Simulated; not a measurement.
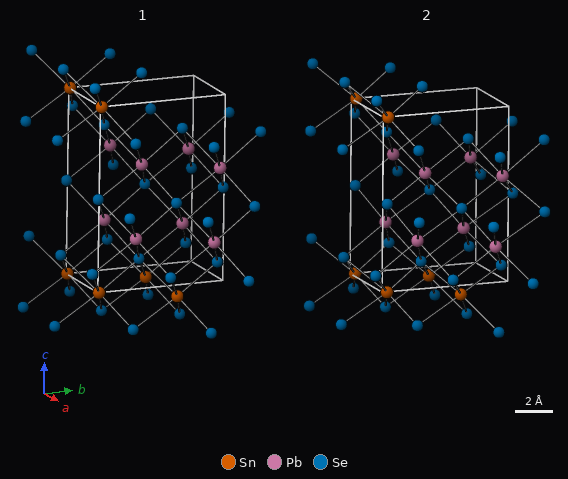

Two geometries of solid SnPb2Se3 (a generated structure, set up in P1) (coarse preliminary run), drawn at one scale. One is the start of a relaxation, the other its converged end. The picture is a ball-and-stick view of the cell of the calculation, repeated 2 × 1 × 1 with one cell outlined, seen slightly off an axis.

Computed with DFT PBE, scalar-relativistic, plane waves, PAW. Settings: plane-wave cutoff 420 eV; k-point mesh 6 × 4 × 2; occupations gaussian; smearing width 0.2 eV; no spin polarisation; cell and atoms relaxed; force threshold 0.025 eV/Å; at most 60 steps.

Which geometry has the lower energy?

Structure 1 is the relaxed one. The largest move relative to the cell is that of a Se atom, 0.31 Å along [−1 −2 0]. Largest moves by element: Se 0.31 Å, Sn 0.20 Å, Pb 0.18 Å. The volume changes by +4.9 %, with a 4.378 → 4.355 Å (−0.5 %), b 7.611 → 7.581 Å (−0.4 %), c 10.096 → 10.685 Å (+5.8 %), α 91.4° → 90.1°, β 89.0° → 90.0°, γ 89.7° → 90.0°. Near-neighbour distances that change, for instance: Pb–Se 2.768 → 3.163 Å, Pb–Se 2.787 → 3.164 Å, Se–Sn 2.595 → 2.960 Å, Pb–Se 3.388 → 3.050 Å. Bond angles that change, for instance: Se–Pb–Se 82.7° → 92.7°, Se–Pb–Se 81.4° → 90.9°, Se–Sn–Se 101.2° → 91.8°. The space group (tolerance 0.01 Å) goes from P1 (No. 1) to Cm (No. 8). The energy falls by 78.7 meV per atom in 7 accepted moves (9 points after the start). The largest force component goes from 1.6 to 0.0079 eV/Å. The pressure goes from 3.68 to 0.00 GPa. The line search rejected the trial step at point 2 of the run, counted from 0. The SCF was repeated once at an unchanged geometry on a basis and grid sized afresh for the cell, which shifted the energy by 0.1 meV per atom at most.

The PBE cell relaxation behind this (12 atoms in its input) took 5.8 min of wall time on 4 threads of Arm Neoverse V2, with a peak memory of 1.4 GiB. Launch command: `dft run input.yaml --threads 4 --pin off --max-ram 8192MiB --backend cpu --events-out ev --progress --plain --runs-dir out`. The host was shared with other jobs. The program was a development build.
